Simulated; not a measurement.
GaH5Si···CH4O

Input

```
crystal:
  periodic: [false, false, false]
  atoms:
    - { symbol: Ga, position_ang: [-1.5051, -0.7927, -0.3486] }
    - { symbol: Si, position_ang: [0.7553, -1.7558, 0.8261] }
    - { symbol: H, position_ang: [-1.8234, -1.3095, -1.8195] }
    - { symbol: H, position_ang: [-2.8039, -0.6472, 0.5599] }
    - { symbol: H, position_ang: [0.3618, -0.0392, 0.1836] }
    - { symbol: O, position_ang: [-0.205, 0.9764, -0.3486] }
    - { symbol: C, position_ang: [0.3416, 2.2613, -0.5352] }
    - { symbol: H, position_ang: [1.7921, -1.1723, 1.7051] }
    - { symbol: H, position_ang: [0.1276, -2.7662, 1.701] }
    - { symbol: H, position_ang: [1.52, -2.5483, -0.1574] }
    - { symbol: H, position_ang: [1.2986, 2.1861, -1.0593] }
    - { symbol: H, position_ang: [-0.3481, 2.8538, -1.1378] }
    - { symbol: H, position_ang: [0.4884, 2.7534, 0.4306] }
basis:
  gaussian: { orbitals: def2-SVP }
hamiltonian:
  xc: pbe0
  dispersion: d4
relax:
  f_tol: 0.15
  max_steps: 25
  restrain:
    - { distance: [0, 5], at: 3.18, k: 30.0 }
    - { distance: [4, 1], at: 2.72, k: 30.0 }
    - { distance: [0, 1], at: 2.33, k: 30.0 }
    - { distance: [4, 5], at: 0.97, k: 30.0 }
output:
  orbitals: {}
```

Launched as:

```sh
dft run input.yaml --threads 4 --pin off --max-ram 5120MiB --backend cpu --events-out ev --progress --plain --runs-dir out
```

The fields are those of the run's last geometry, not of the input's.

Not at a stationary point (largest force 0.7 eV/Å).

All numbers below come from RKS PBE0-D4/def2-SVP.

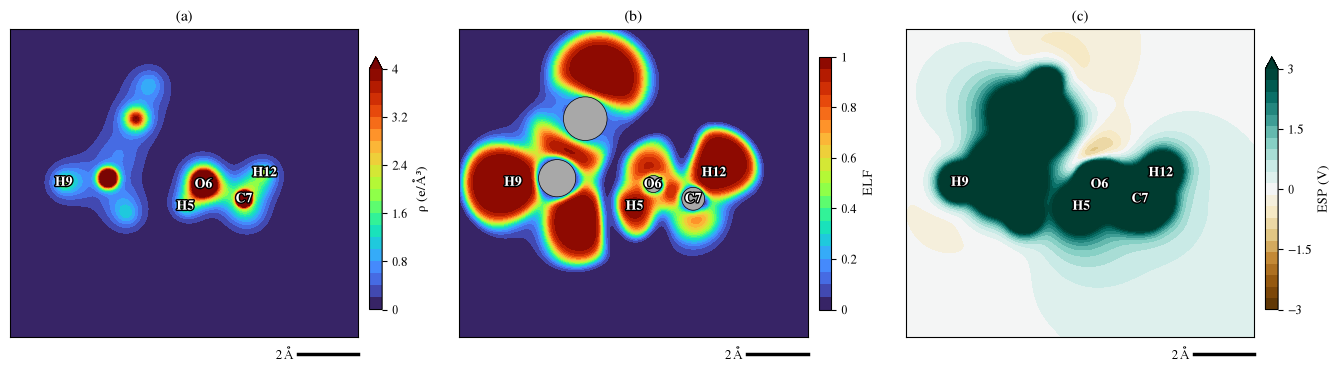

Figure 1. (a) electron density; (b) ELF; (c) electrostatic potential on the plane of atoms H5, O6 and C7. Grey discs cover the atomic cores in the ELF map.

**Interpret the plot.**

- The plane passes through H, O and C nuclei.
- C–O (1.40 Å): ρ at the midpoint is about 2.1 e/Å³, with its minimum of 1.8 e/Å³ about 0.5 Å from C; the ELF peaks at about 0.90 between the atoms; a shared but strongly polarised pair.
- O–H (0.97 Å): the density is about 3.7 e/Å³ at the midpoint; the ELF climbs to about 1 towards the hydrogen, as it does in any bond to H; an ordinary covalent bond to hydrogen.
- C–H (1.10 Å): the density is about 2 e/Å³ at the midpoint; the ELF climbs to about 1 towards the hydrogen: an ordinary covalent bond to hydrogen.
- Outside the dense part of the complex the potential is most negative (−1.0 V) near O6.

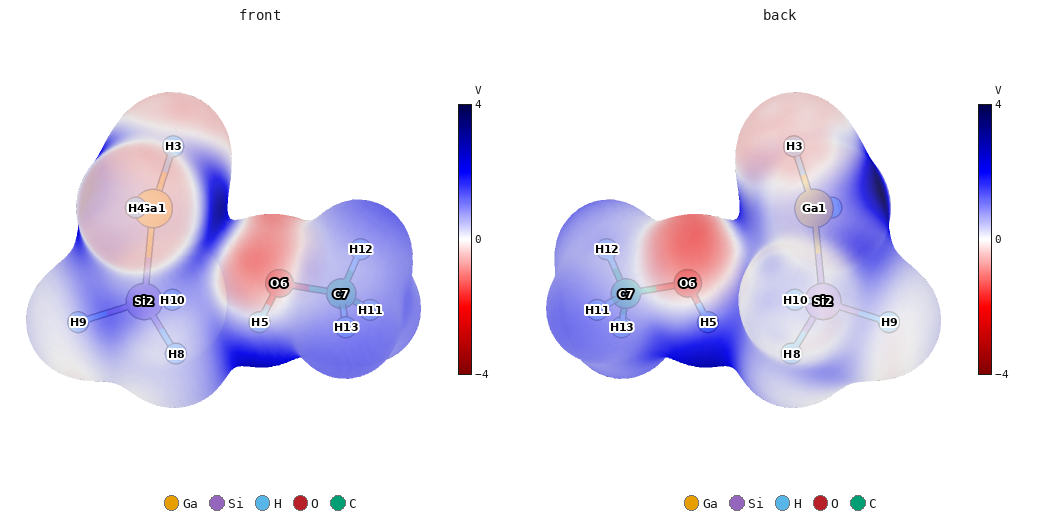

Figure 2. The molecular electrostatic potential painted on the density surface at 0.004 e/bohr³, seen from the front and from behind; red is negative and blue positive.

**Where is the surface potential most negative and most positive?**

The most negative region (about −1.2 V, or −28 kcal/mol for a unit charge) lies over O6, the most positive (about +3.6 V, or +83 kcal/mol for a unit charge) over Ga1. O6 is a likely acceptor of a hydrogen bond.

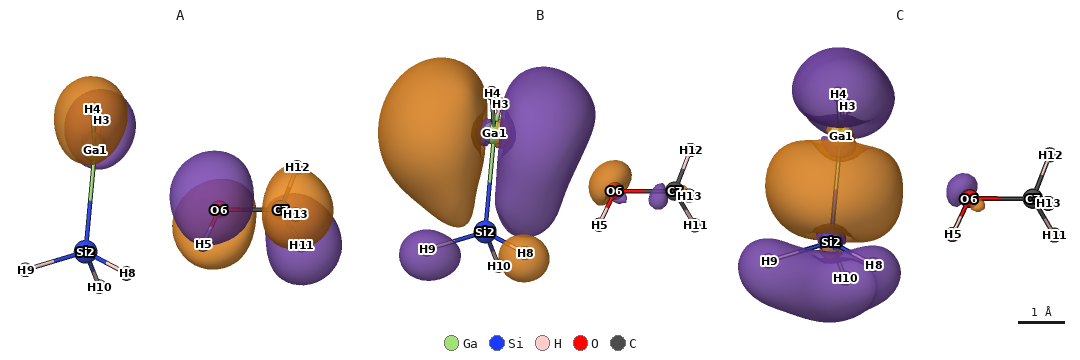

Figure 3. Three frontier orbitals at ±0.08 Å⁻³ᐟ² (orange and purple are the two phases), in no order.

**Which picture is the HOMO−1, the HOMO and the LUMO?**

A is the HOMO−1 (−8.14 eV). By Hirshfeld shares it lies mainly on O6 (about 55 %), C7 (about 10 %), H11 (about 5 %) and H13 (about 5 %). C is the HOMO (−7.55 eV). By Hirshfeld shares it lies mainly on Si2 (about 40 %), Ga1 (about 35 %), H4 (about 10 %) and H3 (about 10 %). B is the LUMO (−1.60 eV). By Hirshfeld shares it lies mainly on Ga1 (about 70 %) and Si2 (about 15 %).

**What is the HOMO–LUMO gap?**

5.95 eV between the orbital energies.

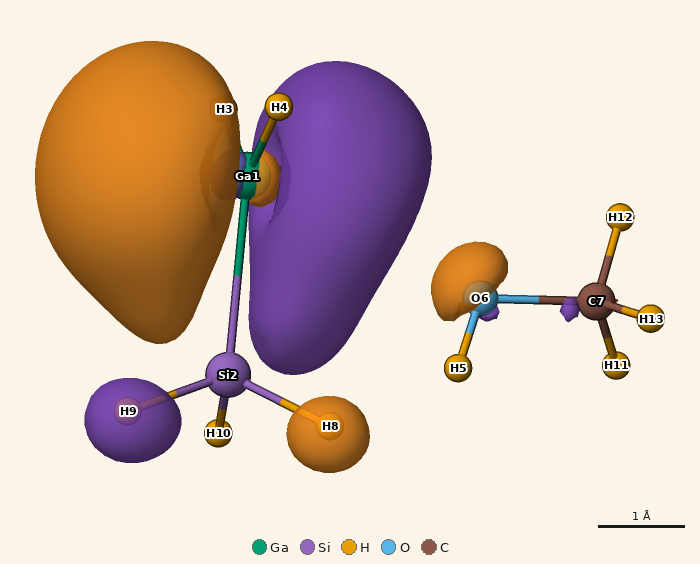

Figure 4. One frontier orbital at ±0.1 Å⁻³ᐟ² (orange and purple are the two phases), seen at a tilt.

**Which orbital is it: HOMO or LUMO?**

The LUMO, at −1.60 eV. By Hirshfeld shares it lies mainly on Ga1 (about 70 %) and Si2 (about 15 %).

Cost: the PBE0-D4/def2-SVP relaxation behind this (13 atoms in its input) needed 50 s on 4 threads of Arm Neoverse N1, with a peak memory of 0.31 GiB. The host was shared, so the time is rough. The program was a development build.
